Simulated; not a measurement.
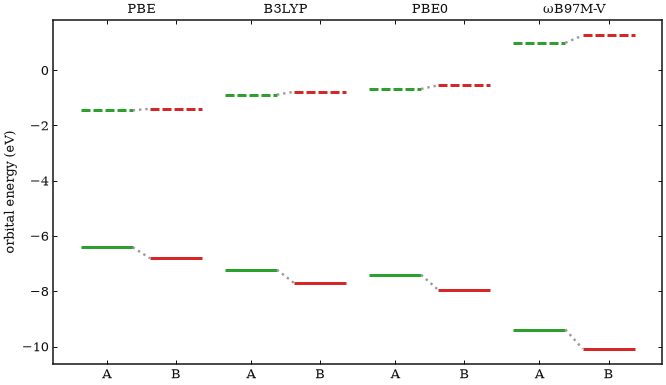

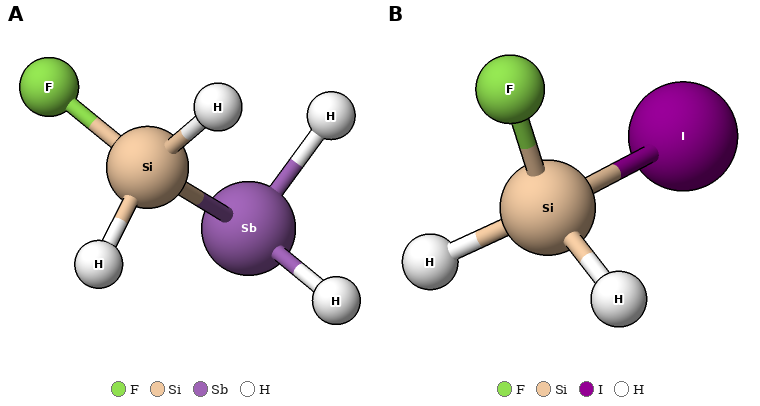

One change: A, SiSbH₄F (SMILES F[SiH2][SbH2]), becomes B, SiH₂IF (SMILES F[SiH2]I). SbH₂ on Si is replaced by I. HOMO (solid) and LUMO (dashed) computed in def2-TZVPP at PBE0-D4/def2-TZVP geometries, both minima by their frequencies, gas phase. Empty levels above zero depend strongly on the basis.

> What does the change do to HOMO and LUMO?

PBE: the HOMO falls by 0.40 eV, the LUMO rises by 0.06 eV, and the separation goes from 4.95 to 5.41 eV. B3LYP: the HOMO falls by 0.48 eV, the LUMO rises by 0.11 eV, and the separation goes from 6.34 to 6.93 eV. PBE0: the HOMO falls by 0.55 eV, the LUMO rises by 0.13 eV, and the separation goes from 6.73 to 7.41 eV. ωB97M-V: the HOMO falls by 0.69 eV, the LUMO rises by 0.27 eV, and the separation goes from 10.38 to 11.34 eV.

> Do the functionals agree on the effect?

They agree on the direction for both levels; the HOMO shift lies between −0.69 and −0.40 eV and the LUMO shift between 0.06 and 0.27 eV, while the separations themselves differ by up to 5.9 eV between functionals.

Caveats: core potentials past krypton; spin-orbit coupling is left out, and with Sb and I it can shift these values.
